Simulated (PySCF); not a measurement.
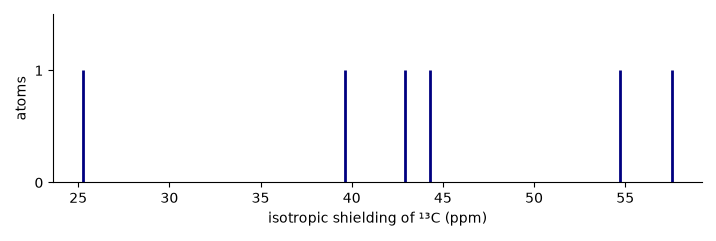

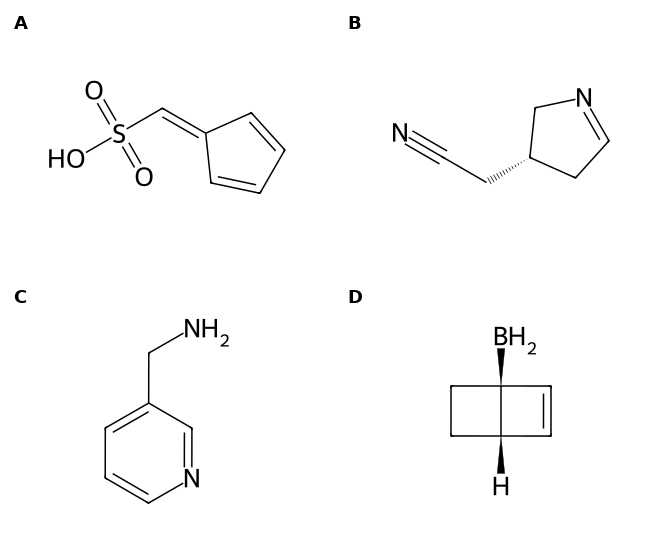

The sticks are computed shieldings of one of the molecules, for one fixed geometry (GFN2-xTB) with near-equal lines merged to their mean. Low shielding means a high chemical shift. Method: GIAO PBE0/pcSseg-1 NMR shielding, non-relativistic, gas phase (PySCF 2.14.0).

**Match the spectrum to a structure.**

A, `O=S(=O)(O)C=C1C=CC=C1`. Its 6 C atoms give lines at 25.2, 39.6, 42.9, 44.3, 54.7, 57.6 ppm.

The geometry is semi-empirical. Around B such bond lengths and angles can be off by a tenth of an ångström or more and by several degrees, and values that hang on the shape move with them.

Cost: 4 timed runs behind this (PBE0/pcSseg-1 NMR shielding; inputs of 16 atoms) took 16 to 70 s of wall time each, on one thread of various Arm Neoverse and Intel Xeon processors. The hosts were shared, so the times are rough.
